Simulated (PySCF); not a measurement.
# C7H12OSi: what the fields show

```yaml
atoms:
  - { symbol: C, position_ang: [1.7664, -1.6007, 0.4311] }
  - { symbol: C, position_ang: [1.3742, -0.3400, 0.3224] }
  - { symbol: C, position_ang: [2.1115, 0.6708, -0.5032] }
  - { symbol: C, position_ang: [0.1873, 0.1986, 1.0296] }
  - { symbol: C, position_ang: [-0.9614, -0.6236, 1.4542] }
  - { symbol: C, position_ang: [-1.1546, 0.3459, 0.2931] }
  - { symbol: Si, position_ang: [-1.4081, -0.3440, -1.4453] }
  - { symbol: C, position_ang: [-1.8797, 1.5771, 0.6319] }
  - { symbol: O, position_ang: [-1.8628, 2.1305, 1.7027] }
  - { symbol: H, position_ang: [1.2407, -2.3145, 1.0411] }
  - { symbol: H, position_ang: [2.6426, -1.9646, -0.0779] }
  - { symbol: H, position_ang: [2.9915, 0.2330, -0.9661] }
  - { symbol: H, position_ang: [1.4591, 1.0611, -1.2842] }
  - { symbol: H, position_ang: [2.4222, 1.5101, 0.1183] }
  - { symbol: H, position_ang: [0.4134, 1.0572, 1.6573] }
  - { symbol: H, position_ang: [-0.9758, -1.6751, 1.2112] }
  - { symbol: H, position_ang: [-1.4546, -0.3716, 2.3824] }
  - { symbol: H, position_ang: [-1.1382, 0.7240, -2.4112] }
  - { symbol: H, position_ang: [-0.5091, -1.4718, -1.6692] }
  - { symbol: H, position_ang: [-2.8017, -0.7795, -1.5548] }
  - { symbol: H, position_ang: [-2.4719, 1.9940, -0.2091] }
```

Geometry: GFN2-xTB.

The calculation used PBE0/pcSseg-1, SCF density, gas phase, non-relativistic in PySCF.

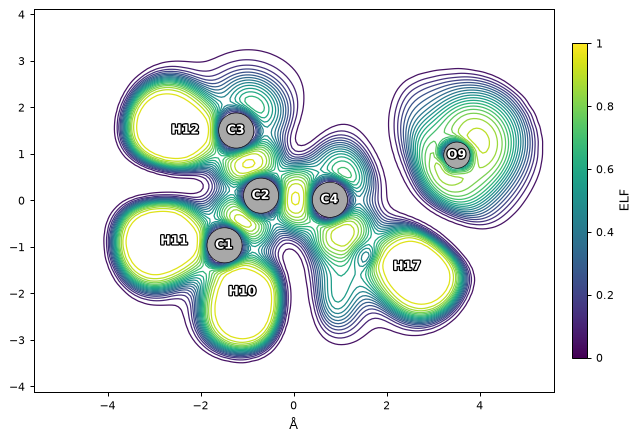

Figure 1. Electron localisation function on the plane of atoms C2, C1 and H11. Grey discs cover the atomic cores.

**Read the bonding off the picture.**

The section cuts through C, O and H sites. C–C (1.32 Å): the ELF peaks at about 0.95 between the atoms (a short, multiple covalent bond). C–H (1.08 Å): the ELF climbs to about 1 towards the hydrogen, as it does in any bond to H: a covalent bond by its length. C–C (1.48 Å): the ELF peaks at about 0.95 between the atoms; a shared electron pair. C–C (1.50 Å): the ELF peaks at about 0.95 between the atoms (a shared electron pair). The ELF also peaks beside O9, away from the bonds: lone-pair regions.

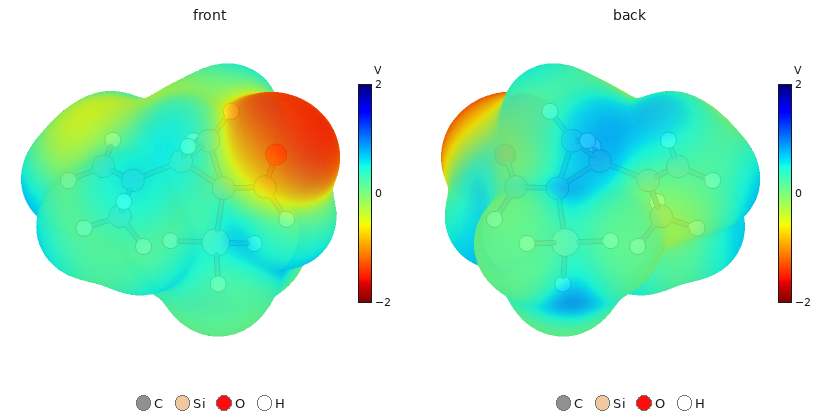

Figure 2. The electrostatic potential painted on the density surface at 0.001 e/bohr³, seen from the front and from behind; red is negative and blue positive.

**Where is the surface potential most negative and most positive?**

The most negative region (about −1.5 V) lies over O9, the most positive (about +0.8 V) over Si7 and H16. O9 is a likely acceptor of a hydrogen bond.

Cost: the PBE0/pcSseg-1 NMR shielding run behind this (21 atoms in its input) needed 48 s of wall time on one thread of Arm Neoverse V2, with a peak memory of 1 GiB. The host was shared, so the time is rough.
